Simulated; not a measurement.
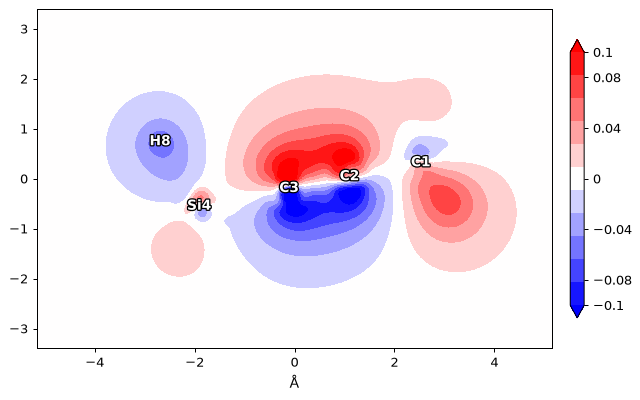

C₃H₆Si (SMILES CC#C[SiH3]). The HOMO on the plane of atoms C3, Si4 and H8 (values in Å⁻³ᐟ²; the overall sign is arbitrary).

Geometry: PBE-D3(BJ)/def2-SVP.

These are results of isolated molecule in a Gaussian basis; Kohn-Sham density functional theory, functional PBE0, not measurements.

```xyz
10

C    -1.9711    0.5393   -1.7442
C    -0.9170   -0.4509   -1.5959
C    -0.0241   -1.2895   -1.4704
Si    1.3019   -2.5353   -1.2845
H    -2.9392    0.0611   -2.0025
H    -2.1195    1.1129   -0.8054
H    -1.7303    1.2663   -2.5479
H     1.0392   -3.7132   -2.1824
H     1.3664   -3.0191    0.1383
H     2.6328   -1.9378   -1.6509
```

### Where does this orbital lie, and at what energy?

By Hirshfeld shares it lies mainly on C3 (about 40 %) and C2 (about 35 %); π-bonding across C3–C2. It is one of a degenerate set, so its orientation is arbitrary. Its energy is −7.67 eV.

The run behind this (10 atoms in its input) took 5.4 s on 2 threads of Intel Xeon at 2.7 GHz. Launch command: `dft run input.yaml --threads 2 --pin off --max-ram 4350MiB --events-out events.jsonl --progress --plain --runs-dir runs`. The host was shared with other jobs. The program was a development build.
